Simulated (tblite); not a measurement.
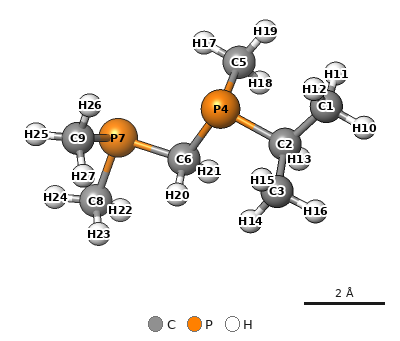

C$_{7}$H$_{18}$P$_{2}$, before the relaxation. A ball-and-stick model, seen at a tilt.

Level of theory: GFN2-xTB geometry optimisation, gas phase in tblite.

```xyz
27

C    -3.3647   -0.3573   -0.4983
C    -2.0201    0.3561   -0.4907
C    -2.1245    1.6477    0.3219
P    -0.6956   -0.7496    0.2287
C    -0.6102   -2.0604   -1.0524
C     0.8273    0.2127   -0.2000
P     2.4522   -0.6177    0.1740
C     3.6079    0.7435   -0.2619
C     2.4904   -0.4732    2.0084
H    -4.1519    0.3088   -0.8926
H    -3.3623   -1.2487   -1.1330
H    -3.6879   -0.6653    0.5095
H    -1.7458    0.6021   -1.5026
H    -1.2051    2.2357    0.2809
H    -2.3732    1.4696    1.3739
H    -2.9310    2.2857   -0.0797
H     0.2474   -2.7156   -0.8872
H    -0.5164   -1.6319   -2.0604
H    -1.5079   -2.6790   -1.0330
H     0.8114    1.1659    0.3499
H     0.8074    0.4549   -1.2627
H     3.5945    0.9064   -1.3463
H     3.3346    1.6860    0.2361
H     4.6169    0.4775    0.0299
H     3.4750   -0.7384    2.3926
H     1.7446   -1.1433    2.4713
H     2.2670    0.5543    2.3358
```

Q: Where does the relaxation end?

A: The atom that moves furthest after the best rigid fit is H17 (0.28 Å). Largest moves by element: H 0.28 Å, C 0.15 Å, P 0.11 Å. Among the contacts that change: C2–H13 1.077 → 1.099 Å, C1–H10 1.104 → 1.089 Å, P7–C8 1.838 → 1.852 Å, C2–P4 1.869 → 1.882 Å. Among the angles between lasting bonds that change: P4–C6–P7 116.1° → 108.8°, P4–C5–H17 111.1° → 107.9°, C5–P4–C6 99.9° → 97.1°. Over 65 geometry steps the energy falls by 0.152 eV. Cost: 0.71 s on 1 thread of Arm Neoverse V1, with other jobs on the host.

Step by step:

```tsv
step	E − E(0), eV
0	0.0000
1	-0.0686
2	-0.0852
3	-0.0904
4	-0.0955
5	-0.0997
6	-0.1050
7	-0.1099
8	-0.1144
9	-0.1186
10	-0.1224
13	-0.1288
16	-0.1335
19	-0.1360
22	-0.1383
24	-0.1407
27	-0.1435
30	-0.1448
33	-0.1459
36	-0.1468
39	-0.1479
42	-0.1485
45	-0.1490
48	-0.1496
51	-0.1501
53	-0.1506
56	-0.1512
59	-0.1515
62	-0.1517
65	-0.1519
```

Final geometry:

```xyz
27

C    -3.3172   -0.3906   -0.4778
C    -1.9970    0.3733   -0.4676
C    -2.1487    1.6669    0.3273
P    -0.6483   -0.6904    0.3008
C    -0.5272   -1.9969   -0.9985
C     0.8215    0.3130   -0.2425
P     2.3704   -0.6553    0.1078
C     3.5890    0.6875   -0.2703
C     2.3566   -0.4998    1.9461
H    -4.1144    0.2361   -0.8762
H    -3.2505   -1.2862   -1.0912
H    -3.5883   -0.6856    0.5344
H    -1.7077    0.6113   -1.5003
H    -1.2363    2.2590    0.2993
H    -2.3811    1.4434    1.3672
H    -2.9577    2.2707   -0.0821
H     0.4291   -2.5036   -0.8757
H    -0.5852   -1.5673   -1.9985
H    -1.3232   -2.7261   -0.8616
H     0.8498    1.2565    0.3104
H     0.7641    0.5226   -1.3157
H     3.6043    0.8668   -1.3441
H     3.3365    1.6105    0.2512
H     4.5801    0.3575    0.0361
H     3.2921   -0.8917    2.3414
H     1.5338   -1.0941    2.3394
H     2.2355    0.5388    2.2528
```

The end point in the same view:

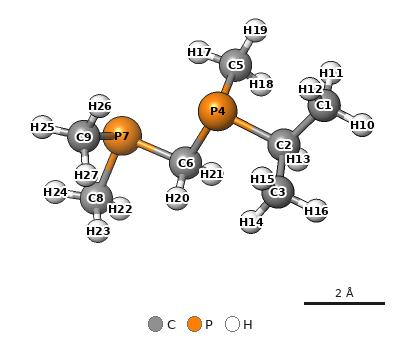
